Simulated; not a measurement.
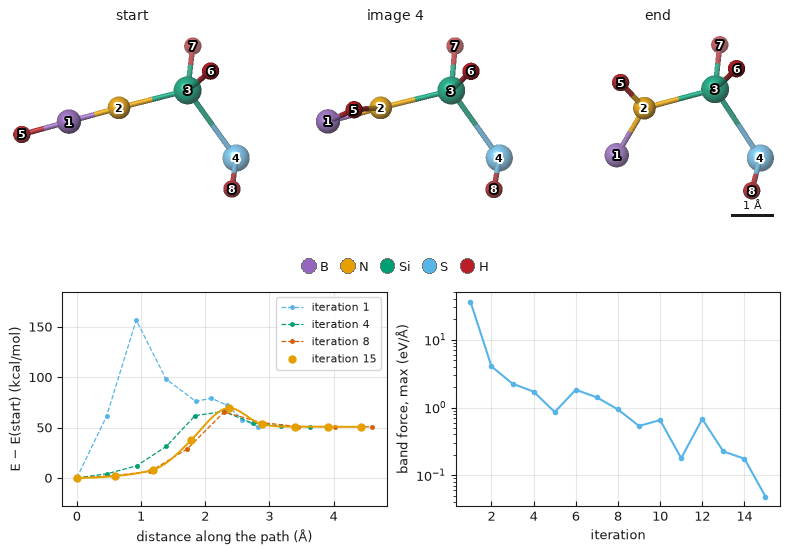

NEB run on BSiNH$_{4}$S. Images are numbered from 0 (start) to 8 (end). The plot follows the band through its iterations. A ball-and-stick model, seen face on.

Computed with RKS PBE-D4/def2-SVP. Set-up: 7 movable images; climbing image; force threshold 0.05 eV/Å; iteration limit 60; starting path through a guess of the saddle point.

Judge this run.

Answer. The result is final at these settings. The band converged in 15 iterations. The largest component of the band force went from 37 to 0.049 eV/Å. The climbing image converged on the top of the path. Its vibrational analysis gives one imaginary mode (1334i cm⁻¹), as a transition state must have. The first iteration put the highest image at 156.6 kcal/mol. The energy climbs by 69.4 kcal/mol to image 4 and then falls by 18.7 kcal/mol, so the end point sits at +50.7 kcal/mol.

The run took 2.3 min on 2 threads of Intel(R) Xeon(R) Platinum 8488C (Sapphire Rapids), on a shared host, peak memory 0.14 GiB.
